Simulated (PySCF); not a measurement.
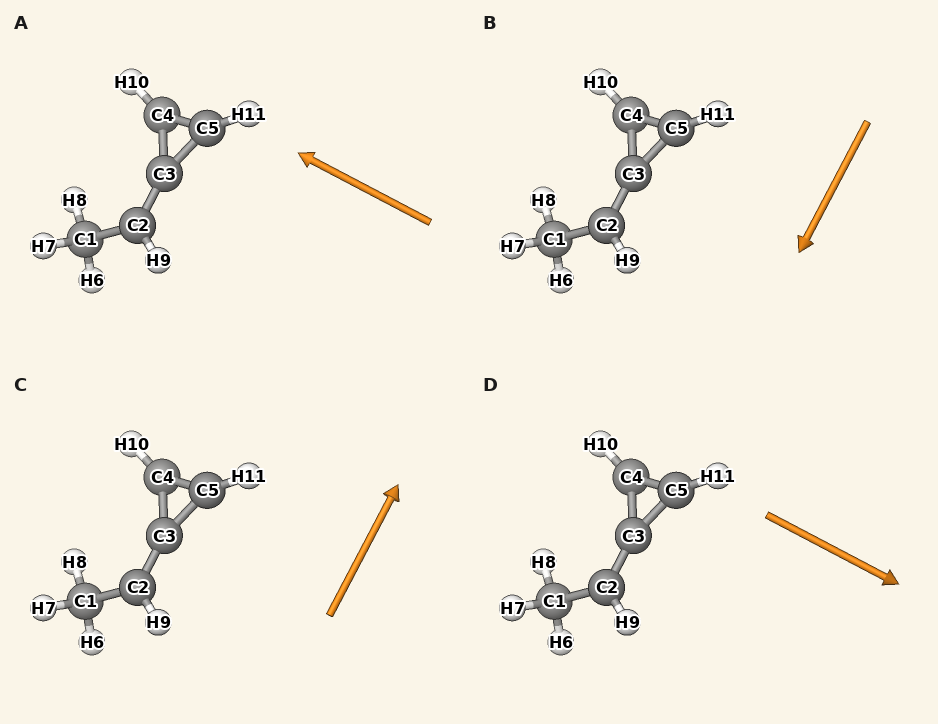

The same molecule four times, each with an arrow. Geometry: a frame of a GFN2-xTB molecular-dynamics simulation, not a minimum. Method: PBE0/def2-SVPD, gas phase (PySCF 2.14.0).

**Which arrow points along the dipole moment, from the negative to the positive end?**

C. The dipole moment is 1.83 D; it points from the side of H6, H7 to the side of H11 (the outermost atoms at the two ends).

Cost: the TDDFT PBE0/def2-SVPD run behind this (11 atoms in its input) took 15 s (wall time) on one thread of Arm Neoverse N1, with a peak memory of 0.62 GiB. The host was shared with other jobs, which can slow a run.
